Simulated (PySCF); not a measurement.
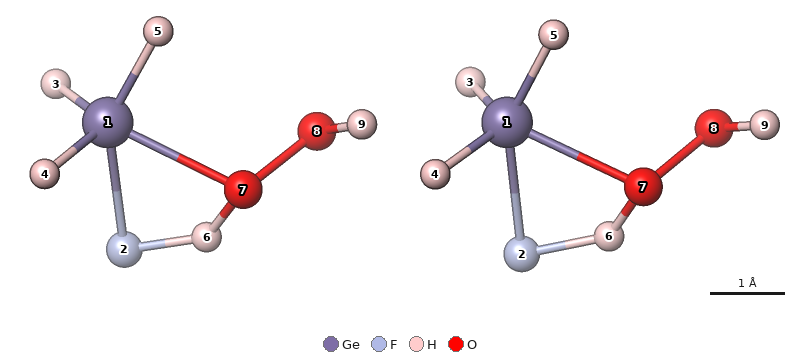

Two geometries of GeH$_{5}$O$_{2}$F, drawn at one scale. One is the start of a relaxation, the other its converged end. The picture is a ball-and-stick view, seen at a tilt.

The calculation used PySCF, RKS PBE0-D4/def2-TZVP, partitioned rational-function steps on a Bofill-updated Hessian. 

### Which one is relaxed?

The right one is the relaxed one. The reaction that was planned forms Ge1–O7, F2–H6 and breaks Ge1–F2, H6–O7 (atoms numbered from 1 in input order). The atom that moves furthest after the best rigid fit is H3 (0.21 Å). Largest moves by element: H 0.21 Å, F 0.12 Å, O 0.09 Å, Ge 0.03 Å. Some distances before and after: F2–H6 1.225 → 1.287 Å, H6–O7 1.123 → 1.087 Å, Ge1–F2 2.060 → 2.074 Å, O7–O8 1.411 → 1.419 Å. Bond angles that change, for instance: H3–Ge1–O7 128.3° → 119.8°, H4–Ge1–O7 104.6° → 110.3°, F2–Ge1–H4 92.4° → 87.9°. After 6 geometry steps the energy has fallen by 1.50 kJ/mol.

Time and hardware: a run of the PySCF calculation behind this (9 atoms in its input) took 1.7 min of wall time on 4 threads of Arm Neoverse V1. The host was shared with other jobs.
